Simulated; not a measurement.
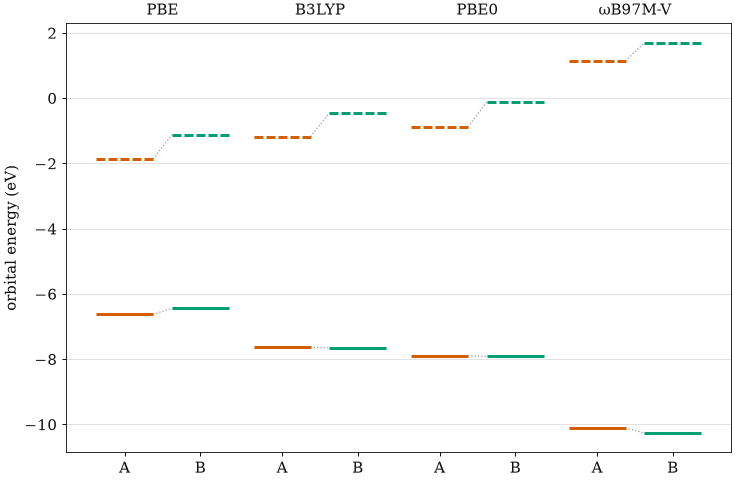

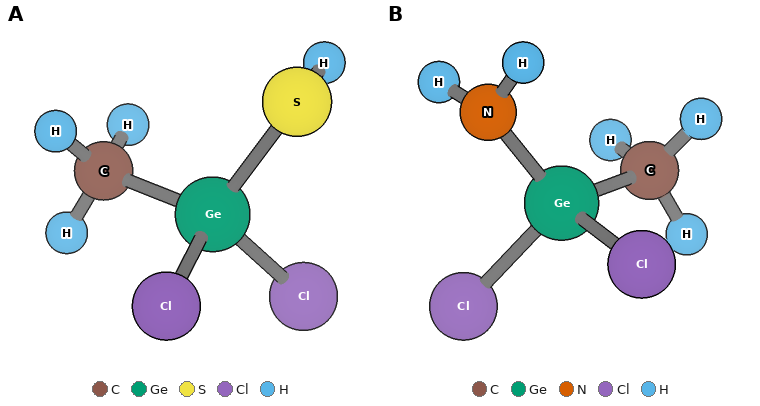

One change: A, CH₄Cl₂GeS (SMILES [CH3][Ge]([SH])([Cl])[Cl]), becomes B, CH₅Cl₂GeN (SMILES [CH3][Ge]([NH2])([Cl])[Cl]). SH on Ge is replaced by NH₂. HOMO (solid) and LUMO (dashed) computed in def2-TZVPP at PBE0-D4/def2-TZVP geometries, both minima by their frequencies, gas phase. Empty levels above zero depend strongly on the basis.

> What does the change do to HOMO and LUMO?

PBE: the HOMO rises by 0.18 eV, the LUMO rises by 0.74 eV, and the separation goes from 4.77 to 5.32 eV. B3LYP: the HOMO falls by 0.02 eV, the LUMO rises by 0.73 eV, and the separation goes from 6.45 to 7.20 eV. PBE0: the HOMO hardly moves, the LUMO rises by 0.77 eV, and the separation goes from 7.02 to 7.80 eV. ωB97M-V: the HOMO falls by 0.16 eV, the LUMO rises by 0.56 eV, and the separation goes from 11.25 to 11.96 eV.

> Do the functionals agree on the effect?

Not on every direction; the HOMO shift lies between −0.16 and 0.18 eV and the LUMO shift between 0.56 and 0.77 eV, while the separations themselves differ by up to 6.6 eV between functionals.
